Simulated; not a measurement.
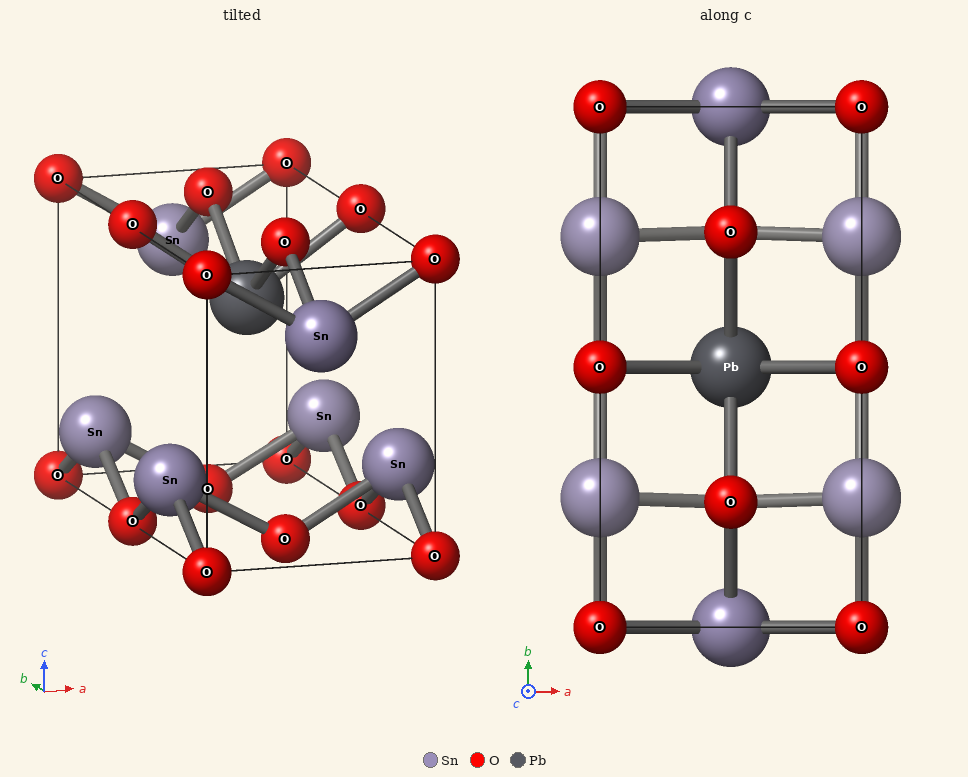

The crystal in a ball-and-stick representation, seen slightly off an axis and along the c axis. One conventional unit cell is framed, with atoms on its boundary repeated.

Sn3PbO4, space group Pmm2 (No. 25), a = 3.842 Å, b = 7.647 Å, c = 4.858 Å, α = 90.00°, β = 90.00°, γ = 90.00°. Provenance: a structure type filled with these elements by a generator (whether the compound takes this form wasn't checked). Earlier steps of the study, as a rule a relaxation of our own, may have changed the cell and positions, so they can lie some per cent off the listed ones. An electronic-structure calculation with the program was run on it.

This one geometry was computed with an electronic-structure code (DFT, plane waves, PAW) at five levels of theory: PBE with spin-orbit coupling, PBE0, r2SCAN, HSE06 and PBE.

Q: Which level gives the highest pressure at this volume, and what does that say about its equilibrium volume?

A: Highest: PBE with spin-orbit coupling (5.0 GPa) and PBE (5.1 GPa), which points to the largest equilibrium volume. Lowest, with the smallest volume: PBE0 (0.7 GPa) and HSE06 (0.7 GPa). Levels within 0.5 GPa of each other can't be told apart.

Q: How does the band gap change with the level of theory?

A: PBE with spin-orbit coupling: a gap of 0.10 eV, indirect; PBE: a gap of 0.23 eV, indirect; r2SCAN: a gap of 0.42 eV, indirect; HSE06: a gap of 0.66 eV, indirect; PBE0: a gap of 1.29 eV, indirect.

Q: Collect the results in a table.

A:
| level | cutoff (eV) | k-mesh of the run's cell | gap (eV) | pressure (GPa) |
| --- | --- | --- | --- | --- |
| PBE with spin-orbit coupling | 420 | 6×4×6 | 0.10 | 5.0 |
| PBE0 | 420 | 4×2×4 | 1.29 | 0.7 |
| r2SCAN | 500 | 6×4×6 | 0.42 | 1.2 |
| HSE06 | 420 | 4×2×4 | 0.66 | 0.7 |
| PBE | 420 | 6×4×6 | 0.23 | 5.1 |

Gaps are taken on the k-mesh, the band path or extra points of each run.

Run times: 5 timed runs behind this (inputs of 8 atoms) needed 13 to 48 s of wall time each (median 26 s), on 2 threads of AMD EPYC 7R13 (Zen 3), plus one NVIDIA H100 GPU for 3 of the runs. Of these: PBE band structure, 25 s on 2 threads; r2SCAN single point, 26 s on 2 threads; PBE0 single point, 45 s on one NVIDIA H100 GPU, with 2 threads; HSE06 single point, 48 s on one NVIDIA H100 GPU, with 2 threads. The times give a sense of scale, and aren't a controlled comparison. The hosts were shared, and the program was a development build.
